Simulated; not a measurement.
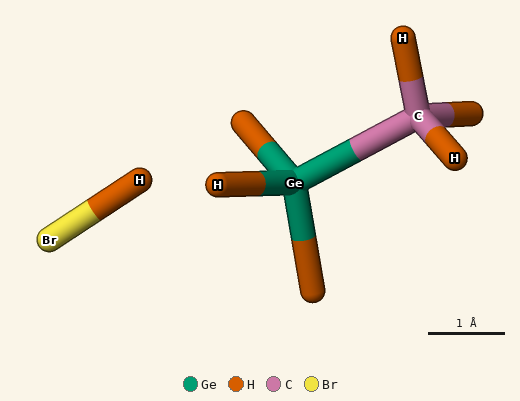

**Figure 1.** The starting structure (stick view, seen at a tilt). Sticks mark near contacts.

**Nudged elastic band of CH7BrGe**

CH7BrGe, computed with RKS LDA/def2-SVP.

One setting was made poor on purpose. It belongs to a series of runs on one base structure; here: band between the two ends.

### The program's output
```
Engine: dft, aarch64-unknown-linux-gnu
Functional definition: SPW92
  exchange = slater_x
  correlation = pw_c
1260 factors; their error is unknown
mean field evaluation 1: about -127496.9915 eV, gradient 5.8e1 eV
mean field evaluation 2: about -127484.9390 eV, gradient 8.2e1 eV
mean field evaluation 4: about -127504.3643 eV, gradient 3.7e0 eV
mean field evaluation 8: about -127504.3852 eV, gradient 5.1e-2 eV
mean field evaluation 16: about -127504.2905 eV, gradient 2.7e-5 eV
mean field -127504.29045197 eV, -4685.6962485977 hartree, gradient 2.7e-5 eV, S^2 0.000000; 0 other end points of the search recorded, 0 dependent functions left out
the calculation of the forces begins
reference -127504.29048846 eV, -4685.6962499387 hartree; 40, 40 occupied and 73, 73 virtual orbitals, 1260 factors
1260 factors; their error is unknown
mean field evaluation 32: about -127504.7833 eV, gradient 7.8e-4 eV
mean field -127504.78329723 eV, -4685.7143603270 hartree, gradient 5.3e-5 eV, S^2 0.000000; 0 other end points of the search recorded, 0 dependent functions left out
[... from here on the field's lines of each further geometry are left out, up to the last ...]
NEB iter   1: max|band force component| = 3.315e0 eV/Å  barrier→ = 2.1413 eV  barrier← = 2.6342 eV  Δτ_max = 0.2000 Å  (234 SCF iters)
NEB iter   2: max|band force component| = 1.239e0 eV/Å  barrier→ = 1.7013 eV  barrier← = 2.1941 eV  Δτ_max = 0.2000 Å  (212 SCF iters)
NEB iter   3: max|band force component| = 1.194e0 eV/Å  barrier→ = 1.3380 eV  barrier← = 1.8308 eV  Δτ_max = 0.2000 Å  (192 SCF iters)
NEB iter   4: max|band force component| = 9.837e-1 eV/Å  barrier→ = 1.4939 eV  barrier← = 1.9868 eV  Δτ_max = 0.1892 Å  (197 SCF iters)
NEB iter   5: max|band force component| = 7.515e-1 eV/Å  barrier→ = 1.4483 eV  barrier← = 1.9412 eV  Δτ_max = 0.1999 Å  (188 SCF iters)
NEB iter   6: max|band force component| = 4.203e-1 eV/Å  barrier→ = 1.3580 eV  barrier← = 1.8509 eV  CI = image 3  Δτ_max = 0.1020 Å  (184 SCF iters)
NEB iter   7: max|band force component| = 2.999e-1 eV/Å  barrier→ = 1.3079 eV  barrier← = 1.8008 eV  CI = image 3  Δτ_max = 0.0980 Å  (189 SCF iters)
the calculation of the forces begins
reference -127504.74997779 eV, -4685.7131358601 hartree; 40, 40 occupied and 73, 73 virtual orbitals, 1260 factors
1260 factors; their error is unknown
mean field -127502.99183511 eV, -4685.6485253084 hartree, gradient 1.9e-5 eV, S^2 0.000000; 1 other end points of the search recorded, 0 dependent functions left out
the calculation of the forces begins
reference -127502.99186898 eV, -4685.6485265531 hartree; 40, 40 occupied and 73, 73 virtual orbitals, 1260 factors
NEB iter   8: max|band force component| = 1.704e-1 eV/Å  barrier→ = 1.2986 eV  barrier← = 1.7915 eV  CI = image 3  Δτ_max = 0.0000 Å  (376 SCF iters)
```

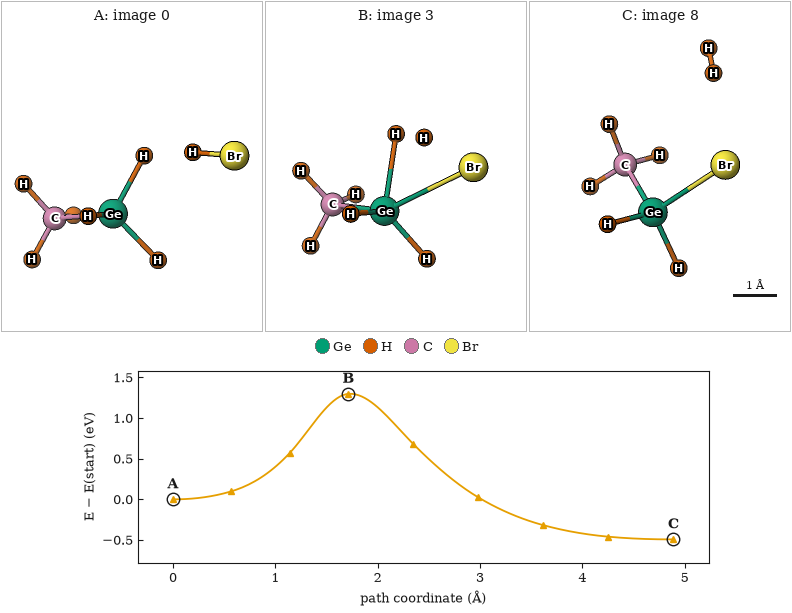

**Figure 2.** Images of the last band (counted from 0; ball-and-stick, seen at an oblique angle) above the energy along the path; the line is a cubic interpolation that uses the forces. The highest image is number 3, 1.299 eV above the start and 1.791 eV above the end (the climbing image); the end lies 0.493 eV below the start. The path is 4.89 Å long. The band converged in 8 iterations.

```
Total energy: -127502.99186898 eV, -4685.6485265531 hartree
Atom 0 at     0.199522    -0.123238    -0.256846 Å, force    -0.029162     0.002663     0.047521 eV/Å
Atom 1 at    -0.439042     0.038789     1.516055 Å, force    -0.009108     0.016438    -0.169820 eV/Å
Atom 2 at     1.648706     0.185245    -0.689560 Å, force    -0.039735    -0.006390     0.010329 eV/Å
Atom 3 at    -0.844747     1.511289    -0.447000 Å, force     0.064986    -0.141230     0.076992 eV/Å
Atom 4 at    -1.895866     1.319136    -0.153875 Å, force    -0.048513     0.057110    -0.029372 eV/Å
Atom 5 at    -0.424512     2.316504     0.187530 Å, force     0.001915     0.063323    -0.024370 eV/Å
Atom 6 at    -0.800246     1.819648    -1.513606 Å, force    -0.017990     0.046453    -0.023634 eV/Å
Atom 7 at    -0.540090    -1.292157    -0.933301 Å, force     0.019106     0.031032     0.038055 eV/Å
Atom 8 at     1.412190    -2.007372     1.373530 Å, force     0.016220     0.009975    -0.007368 eV/Å
Atom 9 at     0.136583    -0.669646     1.647073 Å, force     0.042279    -0.079373     0.081667 eV/Å
Dipole moment:    -0.450023     0.664549    -0.402776 e Å
this run last wrote the band of iteration 8 to [file]
```

### The last band as extended XYZ (Å, eV, eV/Å)
```
10
Properties=species:S:1:pos:R:3:forces:R:3 image=0 energy=-127504.29045
Ge    0.0088    0.1629   -0.1599    0.0035  -0.0133   0.0009
H    -0.1410   -0.1047    1.3725   -0.0003   0.0039  -0.0113
H     1.5138    0.3652   -0.4336   -0.0098  -0.0032   0.0018
C    -1.0285    1.7238   -0.6394   -0.0111   0.0042  -0.0091
H    -2.1004    1.5631   -0.4044    0.0139   0.0027  -0.0024
H    -0.6683    2.6129   -0.0832   -0.0030  -0.0036  -0.0034
H    -0.9289    1.9204   -1.7270   -0.0017  -0.0010   0.0164
H    -0.4882   -1.1050   -0.8860    0.0063   0.0128   0.0076
Br    1.5544   -2.6148    1.9373   -0.0186   0.0252   0.0012
H     0.7308   -1.4256    1.7537    0.0207  -0.0276  -0.0017
10
Properties=species:S:1:pos:R:3:forces:R:3 image=1 energy=-127504.19109
Ge    0.0313    0.0752   -0.2049   -0.0474   0.0607  -0.1181
H    -0.2357   -0.0454    1.3282    0.0651  -0.0712   0.0830
H     1.5454    0.2290   -0.4590   -0.0520   0.0056   0.0799
C    -0.9741    1.6642   -0.6044   -0.0380   0.0927  -0.0739
H    -2.0360    1.4706   -0.3441    0.0179   0.1143  -0.0841
H    -0.5782    2.4604    0.0614   -0.0973   0.0669  -0.1192
H    -0.8885    1.9801   -1.6638   -0.0463   0.0245   0.0351
H    -0.4914   -1.2116   -0.8751   -0.0206   0.0418   0.0181
Br    1.4908   -2.3368    1.7738    0.1967  -0.3025   0.1492
H     0.5888   -1.1875    1.7177    0.0219  -0.0328   0.0300
10
Properties=species:S:1:pos:R:3:forces:R:3 image=2 energy=-127503.71651
Ge    0.0908   -0.0074   -0.2246   -0.3102   0.2760   0.0463
H    -0.3483    0.0055    1.3484    0.2628  -0.0774  -0.4319
H     1.5938    0.1852   -0.5512   -0.1899  -0.0624   0.2867
C    -0.9072    1.5917   -0.5326    0.0048   0.1107  -0.1992
H    -1.9461    1.3702   -0.2294   -0.1918   0.1866  -0.1013
H    -0.4774    2.3556    0.1446   -0.0802   0.1623  -0.0932
H    -0.8434    1.9141   -1.5837   -0.1578   0.2533  -0.1882
H    -0.5029   -1.2666   -0.8939    0.0284   0.0823   0.1215
Br    1.4159   -2.1015    1.5899   -0.0460  -0.1604   0.4789
H     0.3773   -0.9487    1.6624    0.6798  -0.7710   0.0804
10
Properties=species:S:1:pos:R:3:forces:R:3 image=3 energy=-127502.99183
Ge    0.1995   -0.1232   -0.2568   -0.0292   0.0027   0.0475
H    -0.4390    0.0388    1.5161   -0.0091   0.0164  -0.1698
H     1.6487    0.1852   -0.6896   -0.0397  -0.0064   0.0103
C    -0.8447    1.5113   -0.4470    0.0650  -0.1412   0.0770
H    -1.8959    1.3191   -0.1539   -0.0485   0.0571  -0.0294
H    -0.4245    2.3165    0.1875    0.0019   0.0633  -0.0244
H    -0.8002    1.8196   -1.5136   -0.0180   0.0465  -0.0236
H    -0.5401   -1.2922   -0.9333    0.0191   0.0310   0.0381
Br    1.4122   -2.0074    1.3735    0.0162   0.0100  -0.0074
H     0.1366   -0.6696    1.6471    0.0423  -0.0794   0.0817
10
Properties=species:S:1:pos:R:3:forces:R:3 image=4 energy=-127503.61109
Ge    0.3045   -0.2348   -0.3557    0.2743  -0.2466  -0.1738
H    -0.5463    0.1434    1.7376   -0.2747   0.0917   0.4240
H     1.6617    0.1620   -0.9500    0.0558   0.0138  -0.4217
C    -0.7778    1.4258   -0.3624    0.1332  -0.2321   0.1647
H    -1.8356    1.2702   -0.0599    0.1177  -0.1216   0.0793
H    -0.3519    2.2679    0.2200    0.0850  -0.0795   0.0644
H    -0.7800    1.7292   -1.4407    0.1171  -0.1694   0.1453
H    -0.5782   -1.2943   -1.0363    0.0398  -0.0013  -0.2542
Br    1.4128   -1.8846    1.1325   -0.0290   0.3238  -0.4209
H    -0.0567   -0.4866    1.8449   -0.5191   0.4213   0.3929
10
Properties=species:S:1:pos:R:3:forces:R:3 image=5 energy=-127504.26644
Ge    0.3723   -0.2645   -0.5176    0.0561  -0.0238  -0.1521
H    -0.6975    0.2145    1.9654   -0.2254   0.1298   0.2605
H     1.6691    0.1849   -1.2072    0.0040  -0.0118  -0.3211
C    -0.7177    1.3516   -0.2981    0.0981  -0.1899   0.0704
H    -1.7564    1.1572    0.0402    0.1006  -0.1094   0.0786
H    -0.2731    2.1677    0.3051    0.0961  -0.1012   0.0740
H    -0.7724    1.7037   -1.3569    0.0410  -0.0385   0.0673
H    -0.5291   -1.2647   -1.2648    0.0712   0.0004  -0.2375
Br    1.3738   -1.7501    1.0149   -0.0434   0.2130  -0.0787
H    -0.2165   -0.4020    2.0491   -0.1984   0.1313   0.2387
10
Properties=species:S:1:pos:R:3:forces:R:3 image=6 energy=-127504.60814
Ge    0.4174   -0.2667   -0.6952   -0.0114  -0.0001  -0.0719
H    -0.8421    0.2891    2.2469   -0.0997   0.0400   0.1448
H     1.6869    0.2107   -1.4253   -0.0007  -0.0102  -0.1407
C    -0.6724    1.2845   -0.2711    0.0800  -0.1642   0.0127
H    -1.6658    1.0187    0.1415    0.0565  -0.0519   0.0307
H    -0.1743    2.0224    0.3877    0.0470  -0.0477   0.0231
H    -0.8204    1.7420   -1.2756   -0.0131   0.0557   0.0413
H    -0.4456   -1.2427   -1.5206    0.0510  -0.0039  -0.1179
Br    1.3135   -1.6422    0.9496   -0.0295   0.1024  -0.0085
H    -0.3447   -0.3177    2.1921   -0.0802   0.0800   0.0864
10
Properties=species:S:1:pos:R:3:forces:R:3 image=7 energy=-127504.74994
Ge    0.4531   -0.2560   -0.8649   -0.0029  -0.0111  -0.0178
H    -0.9115    0.3671    2.5978   -0.0388   0.0069   0.0653
H     1.7392    0.2589   -1.5439    0.0083  -0.0011  -0.0457
C    -0.6572    1.2138   -0.2823    0.0911  -0.1345   0.0133
H    -1.5879    0.8525    0.1966   -0.0005  -0.0135   0.0063
H    -0.1107    1.8689    0.4240    0.0006   0.0142   0.0059
H    -0.9128    1.7867   -1.1980   -0.0257   0.0609  -0.0004
H    -0.3319   -1.2138   -1.7852    0.0100  -0.0035  -0.0454
Br    1.2059   -1.5901    0.8715   -0.0230   0.0469  -0.0178
H    -0.4337   -0.1897    2.3144   -0.0192   0.0348   0.0363
10
Properties=species:S:1:pos:R:3:forces:R:3 image=8 energy=-127504.78330
Ge    0.4894   -0.2402   -0.9989   -0.0011   0.0022  -0.0016
H    -0.8879    0.4286    2.9754    0.0056  -0.0067  -0.0028
H     1.8139    0.3174   -1.5643   -0.0008   0.0001  -0.0009
C    -0.6749    1.1437   -0.3353    0.0024  -0.0027  -0.0028
H    -1.5829    0.6919    0.1123   -0.0003   0.0003  -0.0002
H    -0.1523    1.7379    0.4412   -0.0001   0.0003  -0.0001
H    -0.9715    1.8120   -1.1709   -0.0012   0.0014   0.0008
H    -0.2045   -1.1574   -2.0296    0.0004   0.0009  -0.0005
Br    1.0707   -1.5967    0.7787    0.0002  -0.0020   0.0052
H    -0.4476   -0.0389    2.5215   -0.0051   0.0061   0.0029
```

This output came from the following input.

### The input
```yaml
crystal:
  periodic: [false, false, false]
  atoms:
    - { symbol: Ge, position_ang: [0.008827, 0.162907, -0.159937] }
    - { symbol: H, position_ang: [-0.141029, -0.10465, 1.372532] }
    - { symbol: H, position_ang: [1.51378, 0.365225, -0.433566] }
    - { symbol: C, position_ang: [-1.028487, 1.723813, -0.639352] }
    - { symbol: H, position_ang: [-2.100415, 1.563063, -0.404423] }
    - { symbol: H, position_ang: [-0.668339, 2.612877, -0.083197] }
    - { symbol: H, position_ang: [-0.928894, 1.92035, -1.727008] }
    - { symbol: H, position_ang: [-0.48817, -1.104976, -0.886048] }
    - { symbol: Br, position_ang: [1.55443, -2.614818, 1.937319] }
    - { symbol: H, position_ang: [0.730796, -1.425593, 1.75368] }
basis:
  gaussian: { orbitals: def2-SVP }
hamiltonian:
  xc: lda
neb:
  order_check: false
  images: 7
  f_tol: 0.2
  max_iterations: 60
  final_atoms:
    - { symbol: Ge, position_ang: [0.48938389, -0.24023468, -0.99893582] }
    - { symbol: H, position_ang: [-0.88787091, 0.42857303, 2.9753993] }
    - { symbol: H, position_ang: [1.81387923, 0.317389, -1.56432219] }
    - { symbol: C, position_ang: [-0.67486286, 1.14368177, -0.3352951] }
    - { symbol: H, position_ang: [-1.58292554, 0.69186713, 0.11229394] }
    - { symbol: H, position_ang: [-0.15229294, 1.73787559, 0.44116126] }
    - { symbol: H, position_ang: [-0.9714797, 1.81204144, -1.17093025] }
    - { symbol: H, position_ang: [-0.20447861, -1.15738627, -2.02961285] }
    - { symbol: Br, position_ang: [1.07070884, -1.59671449, 0.77874481] }
    - { symbol: H, position_ang: [-0.4475624, -0.03889452, 2.52149689] }
  initial_path:
    images:
      - { positions_ang: [[0.008827, 0.162907, -0.159937], [-0.141029, -0.10465, 1.372532], [1.51378, 0.365225, -0.433566], [-1.028487, 1.723813, -0.639352], [-2.100415, 1.563063, -0.404423], [-0.668339, 2.612877, -0.083197], [-0.928894, 1.92035, -1.727008], [-0.48817, -1.104976, -0.886048], [1.55443, -2.614818, 1.937319], [0.730796, -1.425593, 1.75368]] }
      - { positions_ang: [[0.00812409, 0.12320386, -0.1209892], [-0.11099527, -0.08740447, 1.50321087], [1.50398198, 0.28345154, -0.44992259], [-1.00477235, 1.69334127, -0.6387433], [-2.06991536, 1.50649625, -0.52875412], [-0.73601807, 2.55218814, -0.0213382], [-0.80080661, 1.94165558, -1.67833911], [-0.540133, -1.14399953, -0.8037715], [1.5251939, -2.49373431, 1.65876939], [0.67783968, -1.27700033, 1.80987776]] }
      - { positions_ang: [[0.00742118, 0.08350073, -0.08204141], [-0.08096154, -0.07015894, 1.63388973], [1.49418397, 0.20167808, -0.46627917], [-0.98105769, 1.66286954, -0.63813461], [-2.03941571, 1.4499295, -0.65308525], [-0.80369715, 2.49149927, 0.0405206], [-0.67271922, 1.96296117, -1.62967022], [-0.59209599, -1.18302307, -0.721495], [1.4959578, -2.37265061, 1.38021979], [0.62488335, -1.12840767, 1.86607553]] }
      - { positions_ang: [[0.00671827, 0.04379759, -0.04309361], [-0.0509278, -0.05291342, 1.7645686], [1.48438595, 0.11990463, -0.48263576], [-0.95734304, 1.63239781, -0.63752591], [-2.00891607, 1.39336275, -0.77741637], [-0.87137622, 2.43081041, 0.1023794], [-0.54463182, 1.98426675, -1.58100132], [-0.64405899, -1.2220466, -0.63921849], [1.4667217, -2.25156692, 1.10167018], [0.57192703, -0.979815, 1.92227329]] }
      - { positions_ang: [[0.00601536, 0.00409446, -0.00414582], [-0.02089407, -0.03566789, 1.89524746], [1.47458794, 0.03813117, -0.49899235], [-0.93362839, 1.60192607, -0.63691722], [-1.97841643, 1.336796, -0.90174749], [-0.9390553, 2.37012154, 0.1642382], [-0.41654443, 2.00557234, -1.53233243], [-0.69602198, -1.26107013, -0.55694199], [1.4374856, -2.13048322, 0.82312057], [0.5189707, -0.83122234, 1.97847106]] }
      - { positions_ang: [[0.12685749, -0.05698783, -0.25284332], [-0.23763828, 0.08039234, 2.16528542], [1.55941076, 0.10794563, -0.76532481], [-0.86893701, 1.487365, -0.56151169], [-1.87954371, 1.17556378, -0.64823713], [-0.74236471, 2.21206005, 0.23346897], [-0.55527825, 1.95718961, -1.44198189], [-0.57313614, -1.23514917, -0.92510971], [1.34579141, -1.99704104, 0.81202663], [0.27733743, -0.63314038, 2.11422752]] }
      - { positions_ang: [[0.24769963, -0.11807011, -0.50154082], [-0.45438249, 0.19645257, 2.43532338], [1.64423358, 0.17776008, -1.03165727], [-0.80424562, 1.37280392, -0.48610616], [-1.78067099, 1.01433156, -0.39472677], [-0.54567412, 2.05399856, 0.30269973], [-0.69401207, 1.90880689, -1.35163134], [-0.4502503, -1.2092282, -1.29327742], [1.25409722, -1.86359886, 0.80093269], [0.03570415, -0.43505843, 2.24998397]] }
      - { positions_ang: [[0.36854176, -0.17915239, -0.75023832], [-0.6711267, 0.3125128, 2.70536134], [1.72905641, 0.24757454, -1.29798973], [-0.73955424, 1.25824285, -0.41070063], [-1.68179826, 0.85309935, -0.14121641], [-0.34898353, 1.89593707, 0.37193049], [-0.83274588, 1.86042416, -1.26128079], [-0.32736445, -1.18330724, -1.66144513], [1.16240303, -1.73015667, 0.78983875], [-0.20592912, -0.23697647, 2.38574043]] }
      - { positions_ang: [[0.48938389, -0.24023468, -0.99893582], [-0.88787091, 0.42857303, 2.9753993], [1.81387923, 0.317389, -1.56432219], [-0.67486286, 1.14368177, -0.3352951], [-1.58292554, 0.69186713, 0.11229394], [-0.15229294, 1.73787559, 0.44116126], [-0.9714797, 1.81204144, -1.17093025], [-0.20447861, -1.15738627, -2.02961285], [1.07070884, -1.59671449, 0.77874481], [-0.4475624, -0.03889452, 2.52149689]] }
```

Run as:
```bash
dft run input.yaml --threads 4 --pin off --max-ram 5120MiB --backend cpu --events-out ev --progress --plain --runs-dir out
```

### Key numbers

| quantity | value |
| --- | --- |
| outcome | converged |
| highest image above the start | 1.299 eV |
| highest image above the end | 1.792 eV |
| hardware | 4 threads of Arm Neoverse V1, 24 GiB of memory available, shared host |
| wall time | 48 s (CPU time 2.9 min) |
| peak memory | 0.18 GiB |

### Remarks

A deliberately poor setting: loose force. Whether the highest image is a saddle point, and of what order, was not checked.
